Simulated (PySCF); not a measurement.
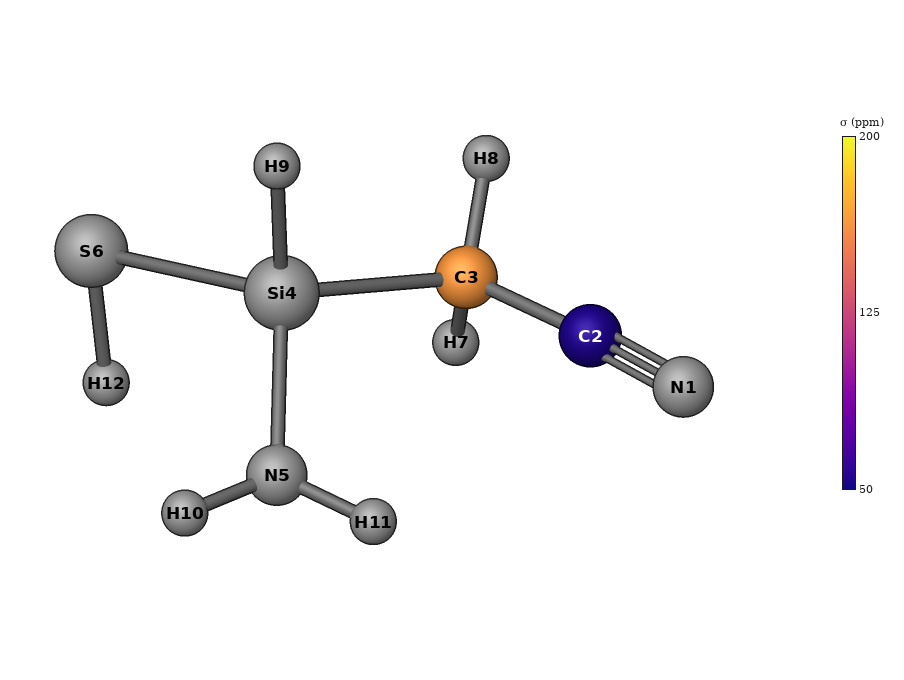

Atoms are coloured by their isotropic NMR shieldings (C only, the others grey). Computed geometry: PBE0-D3(BJ)/def2-SVP optimisation. No frequency run is at hand to confirm it as a minimum. Level of theory: GIAO WP04/pcSseg-1 NMR shielding, non-relativistic, gas phase (PySCF 2.14.0).

List the isotropic NMR shieldings of the C atoms.

```tsv
atom	σ (ppm)
C2	54.6
C3	163.7
```

The WP04/pcSseg-1 NMR shielding run behind this (12 atoms in its input) took 15 s (wall time) on one thread of Arm Neoverse V1, with a peak memory of 0.81 GiB. The host was shared with other jobs.
